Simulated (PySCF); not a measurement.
# Cr⁺: atomic calculation

Cr⁺, configuration 1s2 2s2 2p6 3s2 3p6 3d4 4p1, multiplicity 6. Computed at this level: unrestricted TPSS, x2c-QZVPPall plus 1 even-tempered diffuse shell per l, spin-free X2C-1e, Gaussian nucleus (PySCF).

### The program's output (extracts)
```
damping factor = 0
level_shift factor = 0
DIIS = <class 'pyscf.scf.diis.CDIIS'>
diis_start_cycle = 1
diis_space = 10
diis_damp = 0
SCF conv_tol = 1e-09
SCF conv_tol_grad = None
number electrons alpha = 14  beta = 9
XC functionals = TPSS
    J. Tao, J. P. Perdew, V. N. Staroverov, and G. E. Scuseria.,  Phys. Rev. Lett. 91, 146401 (2003)
    J. P. Perdew, J. Tao, V. N. Staroverov, and G. E. Scuseria.,  J. Chem. Phys. 120, 6898 (2004)
    J. Tao, J. P. Perdew, V. N. Staroverov, and G. E. Scuseria.,  Phys. Rev. Lett. 91, 146401 (2003)
    J. P. Perdew, J. Tao, V. N. Staroverov, and G. E. Scuseria.,  J. Chem. Phys. 120, 6898 (2004)
cycle= 1 E= -1050.3558310441  delta_E= -0.0129  |g|= 0.0427  |ddm|= 0.16
cycle= 2 E= -1050.35578390317  delta_E= 4.71e-05  |g|= 0.0483  |ddm|= 0.0662
cycle= 3 E= -1050.3563487464  delta_E= -0.000565  |g|= 0.00288  |ddm|= 0.0276
cycle= 4 E= -1050.35635001862  delta_E= -1.27e-06  |g|= 0.000371  |ddm|= 0.00342
cycle= 5 E= -1050.35635007193  delta_E= -5.33e-08  |g|= 3.84e-05  |ddm|= 0.00112
cycle= 6 E= -1050.35635007251  delta_E= -5.73e-10  |g|= 6.09e-06  |ddm|= 6.97e-05
converged SCF energy = -1050.35635007251  <S^2> = 8.7504741  2S+1 = 6.000158
```

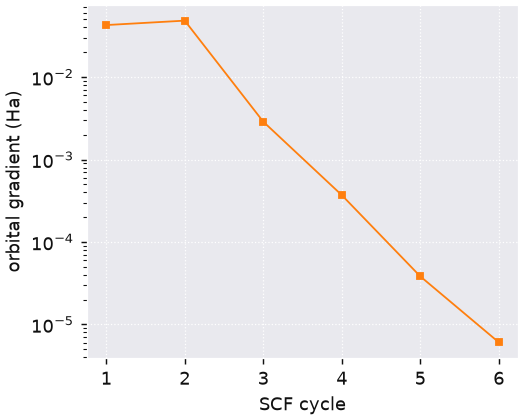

Fig. 1: Convergence: orbital gradient against the SCF cycle. The residual falls almost steadily, with no more than small rises or pauses. It goes from 0.043 to 6.1×10⁻⁶ in 6 steps.

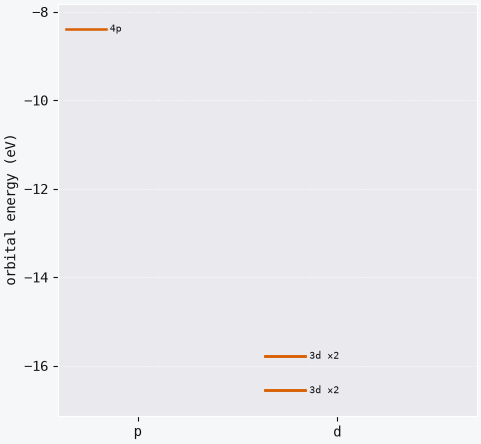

Fig. 2: Orbital energies of the mean field, from the top down to −16.6 eV, by angular momentum, α spin at the left of each column and β at the right; ×n counts the orbitals under one label. Empty levels that the record names by l alone aren't drawn. The highest filled orbital is 4p α at −8.39 eV, the lowest empty one d α at −15.3 eV.

### Input file
```python
from pyscf import gto, scf, dft, mp, cc
import basis_set_exchange as bse
mol = gto.M(atom="Cr 0 0 0", charge=1, spin=5, symmetry="D2h",
            basis=gto.basis.parse(bse.get_basis("x2c-QZVPPall", elements=["Cr"], fmt="nwchem", augment_diffuse=1)),
            nucmod="G")
mf = dft.UKS(mol, xc="TPSS").sfx2c1e()
mf.irrep_nelec = {'Ag': (4, 3), 'B1g': (1, 0), 'B2g': (1, 0), 'B3g': (1, 0), 'B1u': (3, 2), 'B2u': (2, 2), 'B3u': (2, 2)}
mf.kernel()
```

The script is an equivalent of what the driver set up; the driver started from orbitals of its own, so the log can be shorter than this script's would be, and it computed the properties (radii, ⟨L²⟩, response) afterwards. It held the occupations shell by shell, which the script's counts by irreducible representation don't always enforce.

### Key numbers

- outcome: converged
- total energy: −1050.3564 hartree
- ⟨S²⟩: 8.750
- ⟨L²⟩: 8.02
- SCF iterations: 6
- hardware: 1 CPU thread, shared host
- CPU time: 7.3 s (integrals apart)

### Notes

The driver held the occupations shell by shell, and empty d and s levels lie below the filled 4p. This is not the ground configuration of the species. ⟨L²⟩ departs from that of the intended term, so the determinant mixes terms.
